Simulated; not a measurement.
# FH7Si3: what the fields show

```yaml
atoms:
  - { symbol: Si, position_ang: [0.1659, 0.0082, 0.0022] }
  - { symbol: F, position_ang: [0.3124, -0.1273, 1.6533] }
  - { symbol: H, position_ang: [1.5549, 0.1384, -0.5533] }
  - { symbol: Si, position_ang: [-1.0737, 1.9437, -0.4857] }
  - { symbol: H, position_ang: [-2.4738, 1.8090, 0.0333] }
  - { symbol: H, position_ang: [-0.4327, 3.1545, 0.1230] }
  - { symbol: H, position_ang: [-1.1225, 2.1096, -1.9768] }
  - { symbol: Si, position_ang: [-0.8469, -1.9478, -0.8146] }
  - { symbol: H, position_ang: [-2.2195, -2.1011, -0.2301] }
  - { symbol: H, position_ang: [-0.9635, -1.8295, -2.3076] }
  - { symbol: H, position_ang: [-0.0253, -3.1576, -0.4802] }
```

All numbers below come from RKS PBE0-D4/cc-pVDZ.

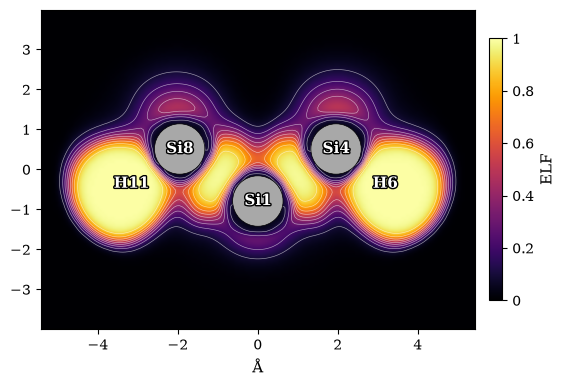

Figure 1. Electron localisation function on the plane of atoms Si4, Si1 and Si8. Grey discs cover the atomic cores.

Describe what can be read from this map.

- Atoms in the plane: Si and H.
- Si–Si (2.35 Å): the ELF peaks at about 1 between the atoms, as expected for localised, covalent bonding.
- Si–H (1.50 Å): the ELF climbs to about 1 towards the hydrogen, as it does in any bond to H.

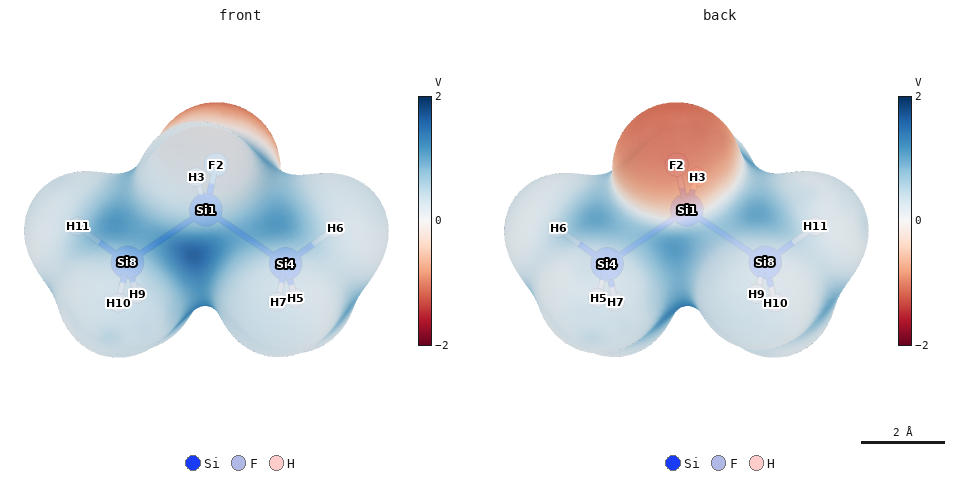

Figure 2. The electrostatic potential painted on the density surface at 0.002 e/bohr³, seen from the front and from behind; red is negative and blue positive.

Which sites attract a positive test charge, and which a negative one?

A positive charge is drawn to the negative regions and a negative charge to the positive ones. The most negative region (about −1.1 V) lies over F2, the most positive (about +1.5 V) over Si1.

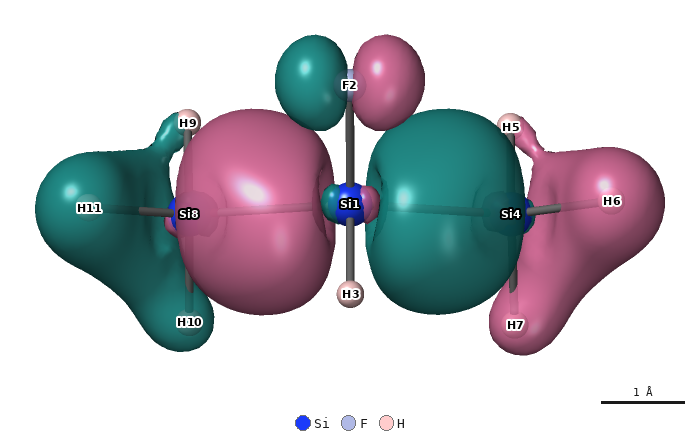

Figure 3. One frontier orbital at ±0.1 Å⁻³ᐟ² (teal and pink are the two phases), seen from one side.

Which orbital is it: HOMO or LUMO?

The HOMO, at −7.93 eV. It lies mainly on Si1 (about 30 %), Si4 (about 25 %), Si8 (about 25 %) and F2 (about 10 %).

Time and hardware: the PBE0-D4/cc-pVDZ relaxation behind this (11 atoms in its input) took 35 s on 2 threads of Arm Neoverse V2, with a peak memory of 0.23 GiB. Command: `dft run input.yaml --threads 2 --pin off --max-ram 3072MiB --backend cpu --events-out ev --progress --plain --runs-dir out`. The host was shared with other jobs. The program was a development build.
